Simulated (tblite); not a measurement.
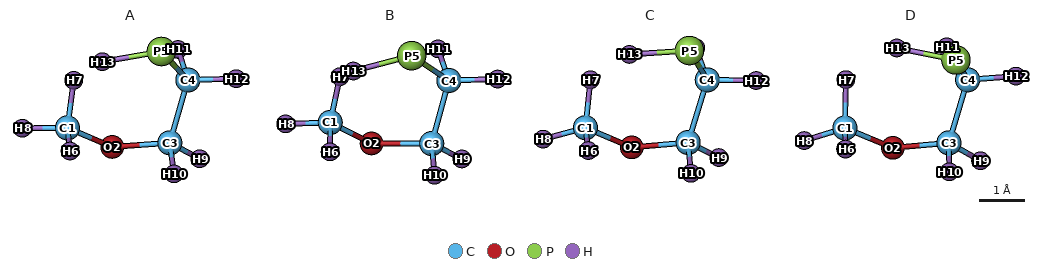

4 geometries from one relaxation of C3H8OP (charge −1), in shuffled order. A ball-and-stick model, seen at a tilt.

The calculation used GFN2-xTB geometry optimisation, dihedral held, gas phase (tblite 0.8.0). 

**Order the frames from highest to lowest energy.**

B, A, C, D. They are steps 0, 4, 10, 44, at +64.2 kcal/mol, +8.62 kcal/mol, +2.41 kcal/mol relative to the last. The energy falls by 64.2 kcal/mol in 44 geometry steps. The atom that moves furthest after the best rigid fit is H13 (0.95 Å). Largest moves by element: H 0.95 Å, P 0.62 Å, C 0.30 Å, O 0.12 Å. Some distances before and after: H7–H13 0.883 → 2.260 Å, P5–H7 2.109 → 3.172 Å, C1–P5 2.833 → 3.589 Å, P5–H13 1.428 → 1.359 Å. Among the angles between lasting bonds that change: O2–C3–C4 109.4° → 116.1°, O2–C3–H9 107.7° → 103.6°, C4–C3–H10 112.5° → 108.6°. Groups turn about C4–P5 by about 25°, C3–C4 by about 20°.
